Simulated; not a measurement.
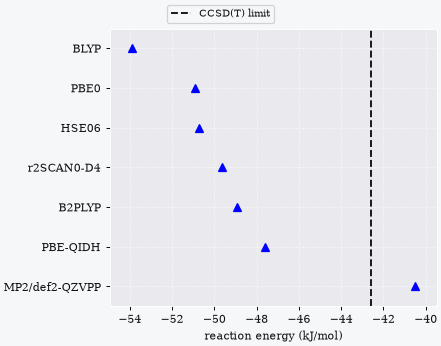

Electronic reaction energy of CH₃ClF₂STi (C[S][Ti]([F])([F])[Cl]) + HCl (Cl) → TiCl₂F₂ ([F][Ti]([F])([Cl])[Cl]) + CH₄S (CS) (SMILES in brackets) at several levels (functionals in def2-TZVPP unless a basis is named), isolated molecules at PBE0-D4 triple-zeta geometries, minima by their frequencies, no zero-point or thermal terms. The line is frozen-core CCSD(T) at the basis limit (MP2 extrapolated from triple and quadruple zeta, plus CCSD(T) less MP2 in a smaller set). B2PLYP and PBE-QIDH hold a correlation term that converges slowly with the basis, so part of the distance to the limit is basis error. No dispersion term is added to BLYP, PBE0, HSE06, B2PLYP and PBE-QIDH. The distance of MP2/def2-QZVPP to the limit includes basis error.

### What do zero-point energy and temperature add?

Zero-point change 4.8 kJ/mol; at 298.15 K and 1 bar the CCSD(T) limit plus thermal terms gives an enthalpy of reaction of −41.4 and a free energy of −41.9 kJ/mol (harmonic PBE0-D4 modes, ideal gas).

### What range do the values span, the line included?

From −53.9 kJ/mol (BLYP) to −40.5 kJ/mol (MP2/def2-QZVPP).

Note: no scalar relativity up to krypton; outer-core shells are correlated without core-valence functions, which makes the correlated values less sure; one conformer of each flexible molecule.
